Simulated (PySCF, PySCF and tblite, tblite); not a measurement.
# C₆H₁₀OSe: conformers and averaged spectra

Aim: find the conformers of C₆H₁₀OSe (`CC[Se]C1(OC)C=C1`), weigh them, and average their properties.

Programs: PySCF 2.14.0 with density-fitted response routines of our own, and tblite 0.8.0. All values are computed, except where a source is named. Atoms count from 0 throughout.

### Step 1. The starting structure

18 atoms, charge 0, multiplicity 1; geometry from: UFF geometry.

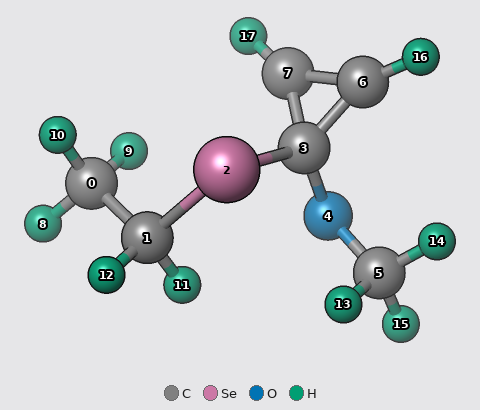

The starting geometry (carbon grey, selenium pink, oxygen blue, hydrogen teal), atoms numbered.

### Step 2. GFN2-xTB relaxation, conformer 1

Job settings and geometry (Å):

```
{"job": {"xc": "GFN2-xTB", "basis": "xTB", "kind": "relax"}, "charge": 0, "multiplicity": 1}
C     -2.448900    -0.225500     0.251700
C     -1.402400     0.254500     1.227300
Se    -0.438600     1.813100     0.554700
C      0.678900     0.800900    -0.690600
O      1.301100    -0.401500    -0.253600
C      2.287500    -0.096400     0.692900
C      1.337900     1.505000    -1.701100
C      0.167200     0.700700    -1.975200
H     -3.041800    -1.049200     0.709400
H     -1.986300    -0.603600    -0.669900
H     -3.147500     0.610500    -0.001600
H     -0.689600    -0.576400     1.456000
H     -1.897500     0.539200     2.198400
H      1.847000     0.323800     1.618600
H      3.054300     0.609200     0.287000
H      2.809500    -1.033700     0.987300
H      2.133200     2.164400    -2.024300
H     -0.573000     0.303300    -2.678700
```

On the command line:

```
$ OMP_NUM_THREADS=1 python ens_run.py task.json out
```

One launch serves the whole session.

The log of the run:

```text
step      E/eV     max force
  0    -681.19663    5.529
  1    -682.04733    1.571
  2    -682.18202    1.862
  3    -682.22943    1.405
  4    -682.26812    0.517
  5    -682.29368    0.474
  6    -682.32245    0.713
  7    -682.34414    0.553
  8    -682.35710    0.258
  9    -682.36616    0.221
 10    -682.37244    0.244
 11    -682.37703    0.190
 12    -682.37965    0.133
 13    -682.38110    0.100
 14    -682.38239    0.114
 15    -682.38352    0.093
 16    -682.38432    0.074
 17    -682.38492    0.059
 18    -682.38554    0.086
 19    -682.38627    0.091
 20    -682.38699    0.070
 21    -682.38761    0.068
 22    -682.38822    0.060
 23    -682.38898    0.088
 24    -682.38983    0.082
 25    -682.39055    0.065
 26    -682.39107    0.055
 27    -682.39155    0.049
 28    -682.39219    0.061
 29    -682.39317    0.096
 30    -682.39454    0.122
 31    -682.39623    0.109
 32    -682.39795    0.107
 33    -682.39933    0.089
 34    -682.40016    0.068
 35    -682.40075    0.059
 36    -682.40132    0.058
 37    -682.40193    0.064
 38    -682.40254    0.057
 39    -682.40310    0.064
 40    -682.40363    0.058
 41    -682.40413    0.065
 42    -682.40461    0.052
 43    -682.40510    0.058
 44    -682.40555    0.058
 45    -682.40604    0.053
 46    -682.40651    0.049
 47    -682.40686    0.051
 48    -682.40721    0.068
 49    -682.40768    0.080
 50    -682.40819    0.074
 51    -682.40870    0.057
 52    -682.40910    0.058
 53    -682.40944    0.047
 54    -682.40971    0.040
 55    -682.40971    0.040
 56    -682.40981    0.028
 57    -682.40992    0.051
 58    -682.40996    0.043
 59    -682.41001    0.029
 60    -682.41013    0.016
 61    -682.41016    0.014
 62    -682.41022    0.012
 63    -682.41025    0.015
 64    -682.41030    0.022
 65    -682.41034    0.021
 66    -682.41038    0.018
 67    -682.41042    0.019
 68    -682.41047    0.019
 69    -682.41052    0.027
 70    -682.41056    0.027
 71    -682.41060    0.017
 72    -682.41063    0.013
 73    -682.41066    0.014
 74    -682.41069    0.018
 75    -682.41071    0.016
 76    -682.41074    0.012
 77    -682.41076    0.014
 78    -682.41079    0.013
 79    -682.41081    0.013
 80    -682.41083    0.016
 81    -682.41085    0.015
 82    -682.41088    0.016
 83    -682.41091    0.014
 84    -682.41094    0.016
 85    -682.41099    0.020
 86    -682.41104    0.020
 87    -682.41109    0.019
 88    -682.41114    0.015
 89    -682.41117    0.016
 90    -682.41120    0.016
 91    -682.41123    0.014
 92    -682.41125    0.013
 93    -682.41128    0.013
 94    -682.41131    0.012
 95    -682.41133    0.013
 96    -682.41134    0.012
 97    -682.41136    0.010
 98    -682.41136    0.008
 99    -682.41137    0.008
100    -682.41138    0.009
101    -682.41139    0.009
102    -682.41140    0.007
103    -682.41142    0.010
104    -682.41143    0.009
105    -682.41144    0.011
106    -682.41145    0.010
107    -682.41147    0.009
108    -682.41148    0.011
109    -682.41149    0.009
110    -682.41150    0.008
111    -682.41151    0.006
112    -682.41152    0.009
113    -682.41153    0.010
114    -682.41154    0.008
115    -682.41155    0.008
116    -682.41156    0.007
117    -682.41157    0.008
118    -682.41158    0.007
119    -682.41159    0.006
120    -682.41159    0.005
121    -682.41160    0.005
122    -682.41160    0.006
123    -682.41161    0.008
124    -682.41162    0.009
125    -682.41163    0.011
126    -682.41163    0.006
127    -682.41164    0.008
128    -682.41165    0.008
129    -682.41166    0.009
130    -682.41168    0.009
131    -682.41169    0.008
132    -682.41171    0.009
133    -682.41172    0.007
134    -682.41173    0.007
135    -682.41174    0.005
136    -682.41174    0.007
137    -682.41175    0.006
138    -682.41175    0.003
```

Run time: 2 s. Hardware: 1 thread of AMD EPYC, shared host.

Relaxing gained 1.215 eV and moved the atoms by 0.23 Å on average (rms).

GFN2-xTB relaxation, conformer 2:

Job settings and geometry (Å):

```
{"job": {"xc": "GFN2-xTB", "basis": "xTB", "kind": "relax"}, "charge": 0, "multiplicity": 1}
C      1.995900    -0.809600     1.074200
C      1.446500    -1.325200    -0.259200
Se    -0.471200    -1.620400    -0.144600
C     -0.922500     0.195400    -0.774900
O     -0.498600     1.311200    -0.023200
C     -1.223000     1.373600     1.177200
C     -2.081200     0.356100    -1.539600
C     -0.756600     0.371200    -2.142300
H      3.096900    -0.713800     1.018800
H      1.726800    -1.511600     1.899300
H      1.553700     0.188400     1.298400
H      1.931200    -2.306200    -0.474300
H      1.696000    -0.618500    -1.055700
H     -0.893600     2.279000     1.732000
H     -1.005200     0.503200     1.826400
H     -2.315000     1.463400     1.010300
H     -3.159900     0.423700    -1.613200
H     -0.129100     0.446400    -3.021300
```

The log of the run:

```text
step      E/eV     max force
  0    -681.19732    5.722
  1    -682.04504    1.594
  2    -682.18007    1.292
  3    -682.21295    1.408
  4    -682.24632    0.478
  5    -682.26602    0.433
  6    -682.29560    0.671
  7    -682.31674    0.565
  8    -682.33207    0.307
  9    -682.34217    0.213
 10    -682.34902    0.226
 11    -682.35372    0.186
 12    -682.35677    0.110
 13    -682.35869    0.100
 14    -682.36078    0.138
 15    -682.36325    0.135
 16    -682.36558    0.123
 17    -682.36756    0.112
 18    -682.36947    0.151
 19    -682.37150    0.176
 20    -682.37331    0.122
 21    -682.37448    0.085
 22    -682.37525    0.070
 23    -682.37605    0.082
 24    -682.37703    0.097
 25    -682.37795    0.083
 26    -682.37866    0.072
 27    -682.37925    0.065
 28    -682.37993    0.067
 29    -682.38084    0.076
 30    -682.38199    0.092
 31    -682.38327    0.079
 32    -682.38451    0.085
 33    -682.38552    0.074
 34    -682.38627    0.058
 35    -682.38691    0.061
 36    -682.38763    0.087
 37    -682.38840    0.080
 38    -682.38905    0.051
 39    -682.38950    0.051
 40    -682.38987    0.051
 41    -682.39028    0.062
 42    -682.39078    0.055
 43    -682.39131    0.056
 44    -682.39177    0.042
 45    -682.39215    0.043
 46    -682.39250    0.042
 47    -682.39289    0.051
 48    -682.39328    0.071
 49    -682.39368    0.081
 50    -682.39412    0.073
 51    -682.39468    0.061
 52    -682.39538    0.087
 53    -682.39612    0.083
 54    -682.39676    0.078
 55    -682.39726    0.047
 56    -682.39753    0.040
 57    -682.39771    0.034
 58    -682.39771    0.034
 59    -682.39779    0.032
 60    -682.39796    0.065
 61    -682.39803    0.048
 62    -682.39812    0.043
 63    -682.39838    0.030
 64    -682.39847    0.033
 65    -682.39863    0.026
 66    -682.39871    0.025
 67    -682.39879    0.026
 68    -682.39887    0.028
 69    -682.39894    0.020
 70    -682.39900    0.017
 71    -682.39904    0.015
 72    -682.39909    0.018
 73    -682.39913    0.016
 74    -682.39916    0.015
 75    -682.39920    0.016
 76    -682.39926    0.019
 77    -682.39933    0.020
 78    -682.39942    0.026
 79    -682.39951    0.029
 80    -682.39962    0.028
 81    -682.39976    0.030
 82    -682.39993    0.031
 83    -682.40011    0.029
 84    -682.40028    0.030
 85    -682.40044    0.027
 86    -682.40058    0.023
 87    -682.40068    0.023
 88    -682.40076    0.023
 89    -682.40084    0.023
 90    -682.40094    0.025
 91    -682.40107    0.033
 92    -682.40120    0.030
 93    -682.40133    0.024
 94    -682.40147    0.031
 95    -682.40165    0.039
 96    -682.40188    0.052
 97    -682.40213    0.050
 98    -682.40239    0.036
 99    -682.40266    0.039
100    -682.40297    0.046
101    -682.40333    0.046
102    -682.40369    0.047
103    -682.40405    0.043
104    -682.40438    0.040
105    -682.40464    0.041
106    -682.40480    0.033
107    -682.40496    0.036
108    -682.40509    0.028
109    -682.40534    0.030
110    -682.40549    0.032
111    -682.40575    0.043
112    -682.40598    0.043
113    -682.40622    0.037
114    -682.40645    0.046
115    -682.40657    0.047
116    -682.40681    0.030
117    -682.40697    0.026
118    -682.40717    0.031
119    -682.40732    0.037
120    -682.40746    0.033
121    -682.40756    0.031
122    -682.40771    0.029
123    -682.40789    0.038
124    -682.40817    0.047
125    -682.40846    0.058
126    -682.40873    0.081
127    -682.40905    0.044
128    -682.40943    0.045
129    -682.40963    0.035
130    -682.40979    0.028
131    -682.40993    0.029
132    -682.41011    0.040
133    -682.41036    0.048
134    -682.41064    0.048
135    -682.41090    0.033
136    -682.41110    0.035
137    -682.41122    0.033
138    -682.41133    0.030
139    -682.41144    0.023
140    -682.41164    0.025
141    -682.41174    0.029
142    -682.41190    0.026
143    -682.41204    0.028
144    -682.41217    0.027
145    -682.41225    0.028
146    -682.41233    0.019
147    -682.41239    0.016
148    -682.41246    0.013
149    -682.41252    0.016
150    -682.41263    0.018
151    -682.41271    0.018
152    -682.41278    0.018
153    -682.41285    0.017
154    -682.41291    0.021
155    -682.41296    0.017
156    -682.41302    0.018
157    -682.41311    0.018
158    -682.41322    0.022
159    -682.41332    0.019
160    -682.41337    0.016
161    -682.41341    0.014
162    -682.41345    0.013
163    -682.41348    0.015
164    -682.41352    0.011
165    -682.41356    0.013
166    -682.41361    0.015
167    -682.41367    0.018
168    -682.41373    0.015
169    -682.41376    0.014
170    -682.41379    0.011
171    -682.41382    0.014
172    -682.41386    0.016
173    -682.41391    0.018
174    -682.41396    0.021
175    -682.41405    0.025
176    -682.41418    0.034
177    -682.41438    0.050
178    -682.41457    0.051
179    -682.41470    0.033
180    -682.41477    0.015
181    -682.41481    0.013
182    -682.41484    0.013
183    -682.41486    0.016
184    -682.41489    0.014
185    -682.41491    0.011
186    -682.41492    0.008
187    -682.41493    0.006
188    -682.41494    0.006
189    -682.41494    0.008
190    -682.41495    0.007
191    -682.41495    0.004
192    -682.41495    0.003
```

It took 3.1 s on 1 thread of AMD EPYC, shared host.

The energy fell by 1.218 eV, and the atoms moved 0.56 Å (root mean square).

### Step 3. GFN2-xTB relaxation, conformer 3

Job settings and geometry (Å):

```
{"job": {"xc": "GFN2-xTB", "basis": "xTB", "kind": "relax"}, "charge": 0, "multiplicity": 1}
C      3.010000     0.599200    -0.200500
C      1.611600     0.015700     0.000800
Se     0.339800     1.430300     0.374800
C     -1.140800     0.171800     0.591800
O     -1.427000    -0.782100    -0.398900
C     -1.918500    -0.110500    -1.548800
C     -2.211600     0.538500     1.418800
C     -1.190400    -0.393400     1.885700
H      3.328900     1.146800     0.712100
H      2.986600     1.298700    -1.059100
H      3.724800    -0.214000    -0.406400
H      1.637200    -0.695100     0.871500
H      1.303800    -0.540300    -0.892100
H     -1.119800     0.522200    -2.009400
H     -2.816400     0.510100    -1.307300
H     -2.216500    -0.866100    -2.286600
H     -3.121700     1.102500     1.594800
H     -0.788700    -1.053100     2.647100
```

The log of the run:

```text
step      E/eV     max force
  0    -681.16902    5.637
  1    -681.97307    1.768
  2    -682.14317    1.442
  3    -682.19242    0.600
  4    -682.22117    0.697
  5    -682.24501    0.851
  6    -682.27390    0.699
  7    -682.29988    0.314
  8    -682.31065    0.303
  9    -682.32124    0.302
 10    -682.32789    0.209
 11    -682.33244    0.132
 12    -682.33443    0.092
 13    -682.33584    0.091
 14    -682.33717    0.089
 15    -682.33821    0.077
 16    -682.33896    0.074
 17    -682.33968    0.082
 18    -682.34061    0.109
 19    -682.34177    0.101
 20    -682.34294    0.094
 21    -682.34397    0.086
 22    -682.34498    0.090
 23    -682.34607    0.111
 24    -682.34705    0.085
 25    -682.34773    0.061
 26    -682.34818    0.050
 27    -682.34862    0.057
 28    -682.34922    0.067
 29    -682.35007    0.098
 30    -682.35120    0.111
 31    -682.35256    0.109
 32    -682.35404    0.119
 33    -682.35543    0.098
 34    -682.35672    0.084
 35    -682.35805    0.078
 36    -682.35941    0.092
 37    -682.36065    0.084
 38    -682.36171    0.070
 39    -682.36263    0.079
 40    -682.36345    0.083
 41    -682.36416    0.071
 42    -682.36479    0.051
 43    -682.36538    0.056
 44    -682.36578    0.074
 45    -682.36632    0.087
 46    -682.36675    0.061
 47    -682.36737    0.042
 48    -682.36756    0.039
 49    -682.36756    0.039
 50    -682.36765    0.023
 51    -682.36782    0.026
 52    -682.36788    0.028
 53    -682.36804    0.034
 54    -682.36820    0.029
 55    -682.36839    0.034
 56    -682.36853    0.031
 57    -682.36872    0.035
 58    -682.36893    0.046
 59    -682.36917    0.040
 60    -682.36938    0.044
 61    -682.36956    0.031
 62    -682.36969    0.035
 63    -682.36981    0.039
 64    -682.36993    0.032
 65    -682.37004    0.022
 66    -682.37013    0.022
 67    -682.37020    0.025
 68    -682.37027    0.024
 69    -682.37035    0.022
 70    -682.37042    0.018
 71    -682.37047    0.017
 72    -682.37053    0.021
 73    -682.37061    0.024
 74    -682.37071    0.028
 75    -682.37081    0.027
 76    -682.37092    0.031
 77    -682.37104    0.030
 78    -682.37118    0.034
 79    -682.37131    0.030
 80    -682.37140    0.017
 81    -682.37144    0.015
 82    -682.37147    0.017
 83    -682.37150    0.020
 84    -682.37153    0.015
 85    -682.37156    0.011
 86    -682.37158    0.011
 87    -682.37160    0.013
 88    -682.37163    0.013
 89    -682.37165    0.012
 90    -682.37169    0.017
 91    -682.37173    0.017
 92    -682.37178    0.023
 93    -682.37184    0.021
 94    -682.37189    0.023
 95    -682.37193    0.018
 96    -682.37197    0.018
 97    -682.37201    0.019
 98    -682.37204    0.013
 99    -682.37207    0.014
100    -682.37211    0.018
101    -682.37217    0.028
102    -682.37225    0.034
103    -682.37236    0.030
104    -682.37247    0.030
105    -682.37256    0.023
106    -682.37264    0.019
107    -682.37271    0.026
108    -682.37279    0.024
109    -682.37287    0.022
110    -682.37294    0.021
111    -682.37301    0.020
112    -682.37307    0.026
113    -682.37313    0.023
114    -682.37319    0.018
115    -682.37322    0.019
116    -682.37326    0.015
117    -682.37329    0.013
118    -682.37331    0.020
119    -682.37333    0.015
120    -682.37334    0.010
121    -682.37336    0.010
122    -682.37338    0.010
123    -682.37341    0.017
124    -682.37344    0.019
125    -682.37348    0.019
126    -682.37352    0.017
127    -682.37356    0.013
128    -682.37359    0.016
129    -682.37362    0.016
130    -682.37367    0.018
131    -682.37372    0.019
132    -682.37379    0.021
133    -682.37389    0.029
134    -682.37401    0.029
135    -682.37411    0.023
136    -682.37418    0.015
137    -682.37421    0.011
138    -682.37423    0.011
139    -682.37425    0.012
140    -682.37428    0.011
141    -682.37430    0.010
142    -682.37432    0.008
143    -682.37433    0.009
144    -682.37434    0.010
145    -682.37436    0.009
146    -682.37437    0.008
147    -682.37438    0.007
148    -682.37439    0.010
149    -682.37440    0.011
150    -682.37441    0.009
151    -682.37442    0.007
152    -682.37443    0.007
153    -682.37444    0.007
154    -682.37445    0.008
155    -682.37446    0.009
156    -682.37446    0.007
157    -682.37447    0.005
158    -682.37447    0.006
159    -682.37448    0.007
160    -682.37449    0.010
161    -682.37450    0.009
162    -682.37451    0.009
163    -682.37452    0.009
164    -682.37453    0.009
165    -682.37454    0.009
166    -682.37455    0.008
167    -682.37456    0.006
168    -682.37456    0.006
169    -682.37456    0.006
170    -682.37457    0.006
171    -682.37457    0.003
```

Run time: 2.5 s. Hardware: 1 thread of AMD EPYC, shared host.

Gain 1.206 eV; displacement 0.30 Å root mean square.

GFN2-xTB relaxation, conformer 4:

Job settings and geometry (Å):

```
{"job": {"xc": "GFN2-xTB", "basis": "xTB", "kind": "relax"}, "charge": 0, "multiplicity": 1}
C     -1.419800    -1.540500    -0.205900
C     -1.967600    -0.116800    -0.372400
Se    -0.717700     0.991800    -1.388500
C      0.654900     1.136600    -0.013400
O      1.987400     0.831400    -0.343000
C      2.135100    -0.565200    -0.439100
C      0.341300     1.150500     1.359900
C      0.593500     2.381400     0.637100
H     -1.177700    -1.970300    -1.198000
H     -2.202900    -2.174600     0.284100
H     -0.524500    -1.541000     0.430600
H     -2.160800     0.326100     0.634400
H     -2.930900    -0.159300    -0.903700
H      1.938900    -1.053800     0.539300
H      3.189000    -0.780400    -0.704200
H      1.490000    -0.993000    -1.220000
H      0.098500     0.631200     2.286900
H      0.664400     3.452300     0.604300
```

The log of the run:

```text
step      E/eV     max force
  0    -681.21836    5.745
  1    -681.98545    1.879
  2    -682.14223    1.431
  3    -682.18778    0.772
  4    -682.21255    0.840
  5    -682.23480    0.647
  6    -682.26543    0.567
  7    -682.28471    0.401
  8    -682.29992    0.405
  9    -682.31290    0.332
 10    -682.32099    0.205
 11    -682.32518    0.114
 12    -682.32720    0.096
 13    -682.32886    0.109
 14    -682.33084    0.133
 15    -682.33290    0.111
 16    -682.33494    0.119
 17    -682.33716    0.119
 18    -682.33970    0.167
 19    -682.34211    0.146
 20    -682.34373    0.081
 21    -682.34462    0.073
 22    -682.34536    0.072
 23    -682.34617    0.085
 24    -682.34686    0.060
 25    -682.34731    0.047
 26    -682.34759    0.037
 27    -682.34759    0.037
 28    -682.34771    0.036
 29    -682.34796    0.058
 30    -682.34809    0.044
 31    -682.34830    0.064
 32    -682.34850    0.058
 33    -682.34869    0.041
 34    -682.34892    0.045
 35    -682.34918    0.057
 36    -682.34947    0.060
 37    -682.34978    0.040
 38    -682.35010    0.047
 39    -682.35040    0.057
 40    -682.35068    0.063
 41    -682.35094    0.044
 42    -682.35124    0.054
 43    -682.35160    0.060
 44    -682.35203    0.062
 45    -682.35250    0.062
 46    -682.35297    0.058
 47    -682.35339    0.055
 48    -682.35369    0.043
 49    -682.35388    0.036
 50    -682.35401    0.034
 51    -682.35415    0.032
 52    -682.35431    0.041
 53    -682.35448    0.044
 54    -682.35466    0.043
 55    -682.35486    0.035
 56    -682.35509    0.043
 57    -682.35527    0.038
 58    -682.35539    0.033
 59    -682.35550    0.030
 60    -682.35564    0.040
 61    -682.35584    0.056
 62    -682.35605    0.052
 63    -682.35622    0.030
 64    -682.35634    0.028
 65    -682.35647    0.040
 66    -682.35660    0.036
 67    -682.35670    0.024
 68    -682.35677    0.021
 69    -682.35683    0.027
 70    -682.35692    0.032
 71    -682.35704    0.031
 72    -682.35715    0.022
 73    -682.35725    0.026
 74    -682.35734    0.026
 75    -682.35744    0.030
 76    -682.35757    0.026
 77    -682.35773    0.027
 78    -682.35790    0.030
 79    -682.35804    0.032
 80    -682.35815    0.026
 81    -682.35824    0.027
 82    -682.35832    0.018
 83    -682.35838    0.017
 84    -682.35842    0.015
 85    -682.35847    0.017
 86    -682.35851    0.016
 87    -682.35854    0.015
 88    -682.35856    0.010
 89    -682.35858    0.009
 90    -682.35859    0.007
 91    -682.35860    0.009
 92    -682.35861    0.007
 93    -682.35861    0.005
 94    -682.35862    0.008
 95    -682.35862    0.007
 96    -682.35863    0.017
 97    -682.35864    0.006
 98    -682.35864    0.006
 99    -682.35865    0.008
100    -682.35866    0.008
101    -682.35867    0.008
102    -682.35868    0.008
103    -682.35869    0.011
104    -682.35869    0.010
105    -682.35870    0.005
106    -682.35870    0.004
```

It took 1.5 s on 1 thread of AMD EPYC, shared host.

Relaxing gained 1.140 eV and moved the atoms by 0.21 Å on average (rms).

(Part 1 of 4 ends here.)
